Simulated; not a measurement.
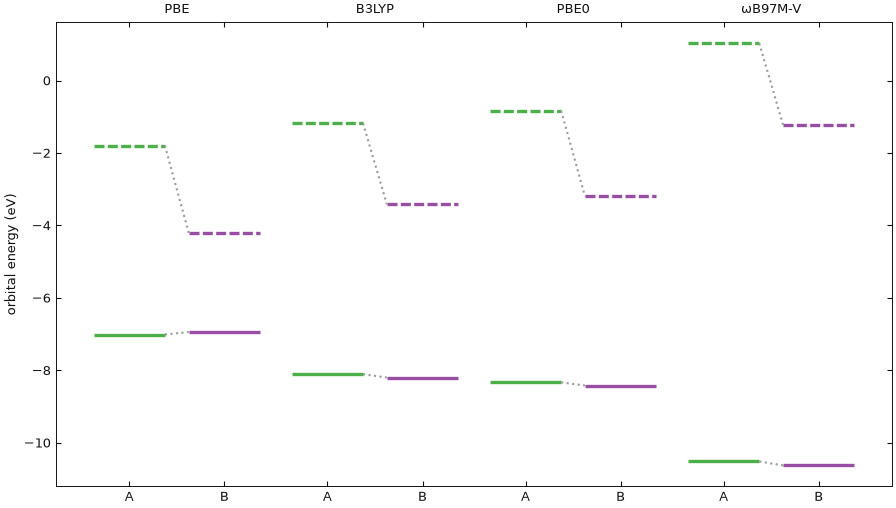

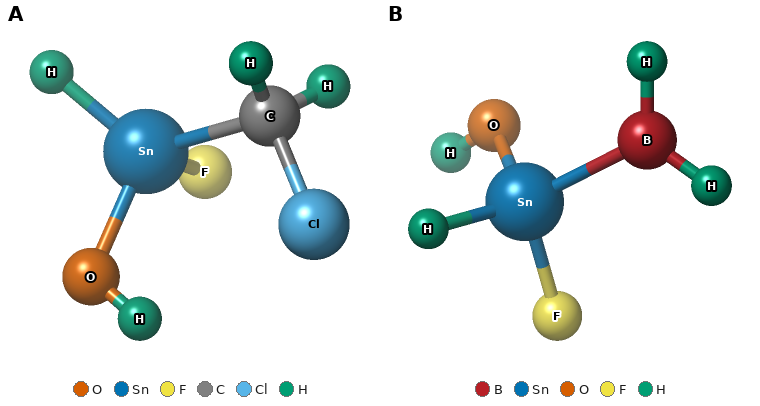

One change: A, CH₄ClFOSn (SMILES [OH][Sn@H]([F])[CH2]Cl), becomes B, BSnH₄OF (SMILES [BH2][Sn@@H]([OH])[F]). CH₂Cl (bound through C) on Sn is replaced by BH₂. HOMO (solid) and LUMO (dashed) computed in def2-TZVPP at PBE0-D4/def2-TZVP geometries, both minima by their frequencies, gas phase. Empty levels above zero depend strongly on the basis.

> What does the change do to HOMO and LUMO?

PBE: the HOMO rises by 0.07 eV, the LUMO falls by 2.41 eV, and the separation goes from 5.21 to 2.74 eV. B3LYP: the HOMO falls by 0.09 eV, the LUMO falls by 2.24 eV, and the separation goes from 6.93 to 4.78 eV. PBE0: the HOMO falls by 0.09 eV, the LUMO falls by 2.36 eV, and the separation goes from 7.50 to 5.22 eV. ωB97M-V: the HOMO falls by 0.11 eV, the LUMO falls by 2.26 eV, and the separation goes from 11.54 to 9.40 eV.

> Do the functionals agree on the effect?

Not on every direction; the HOMO shift lies between −0.11 and 0.07 eV and the LUMO shift between −2.41 and −2.24 eV, while the separations themselves differ by up to 6.7 eV between functionals.

Caveats: core potentials past krypton; spin-orbit coupling is left out, and with Sn it can shift these values; one conformer of each flexible molecule.
